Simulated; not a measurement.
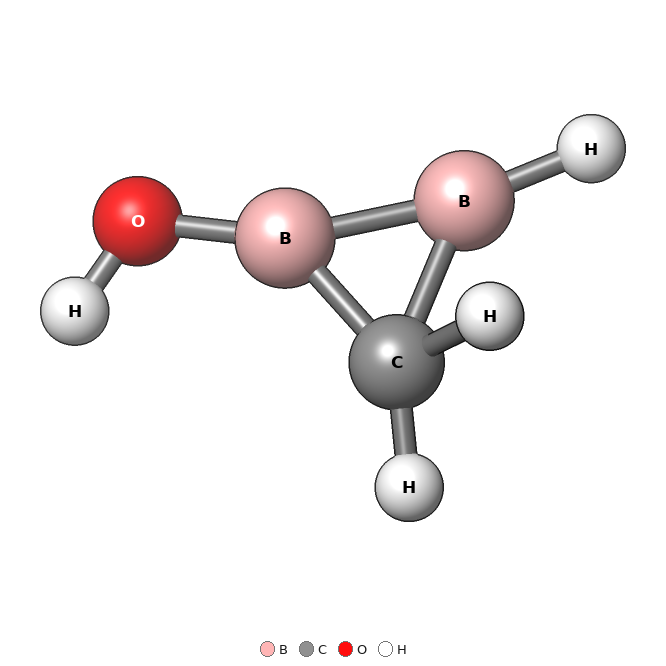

The computed structure is the end point of a PBE0-D4/def2-TZVP optimisation. No frequency run is at hand to confirm it as a minimum. Level of theory: RKS PBE0-D4/def2-TZVPP.

Give the HOMO energy (Kohn–Sham orbital) at this level.

−6.85 eV.

Estimate the HOMO–LUMO gap.

5.85 eV.

What is the dispersion correction?

−8.9 kJ/mol.

Cost: the PBE0-D4/def2-TZVPP run behind this (8 atoms in its input) needed 2.1 s (wall time) on 2 threads of Intel Xeon Platinum 8259CL. The host was shared with other jobs. The program was a development build.
